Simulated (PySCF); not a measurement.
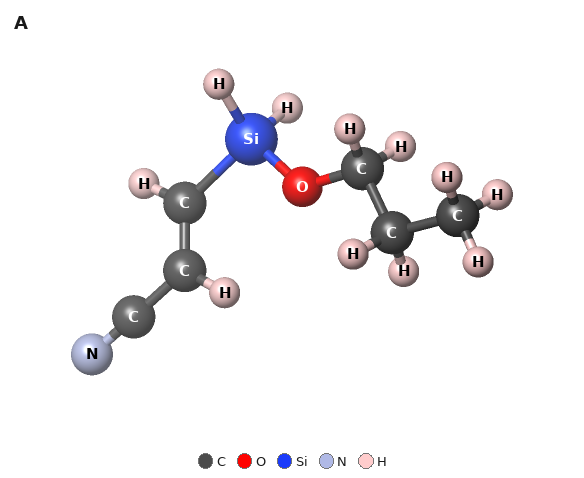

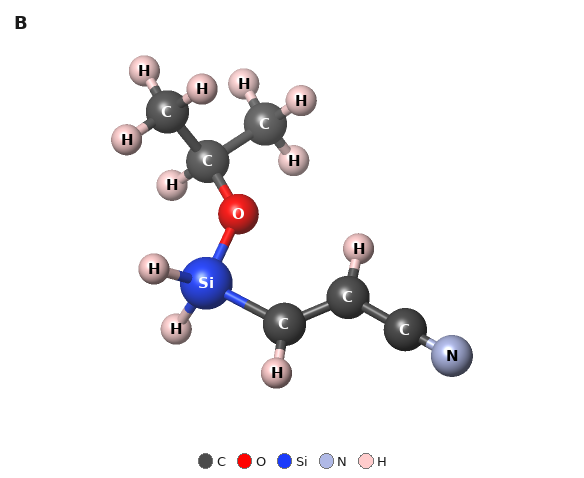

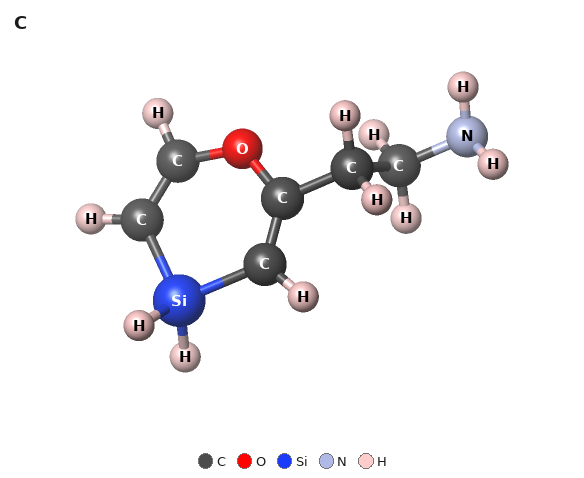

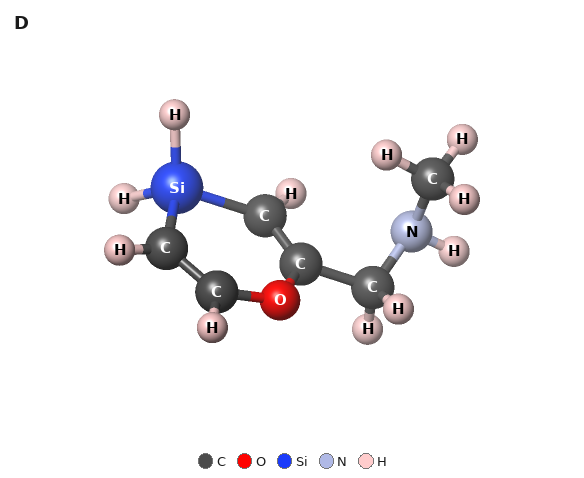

4 stationary structures of one formula. Geometries: GFN2-xTB. Electronic energies: PBE0/pcSseg-1 (PySCF 2.14.0), without zero-point energy. No frequency run is at hand to confirm each as a minimum. Each is one conformer, not always the lowest.

> How are they related?

They are constitutional isomers of C6H11NOSi: A `CCCO[SiH2]/C=C/C#N`, B `CC(C)O[SiH2]/C=C/C#N`, C `NCCC1=C[SiH2]C=CO1`, D `CNCC1=C[SiH2]C=CO1`.

> Rank them by energy, lowest first.

B is lowest; A lies 12.2 kJ/mol above it, C lies 71.8 kJ/mol above it, D lies 95.5 kJ/mol above it.

The geometry is semi-empirical. Around Si such bond lengths and angles can be off by a tenth of an ångström or more and by several degrees, and values that hang on the shape move with them.

Run times: 4 timed runs behind this (PBE0/pcSseg-1 NMR shielding; inputs of 20 atoms) needed 30 to 43 s of wall time each, on one thread of Intel Xeon 6975P-C. The hosts were shared with other jobs.
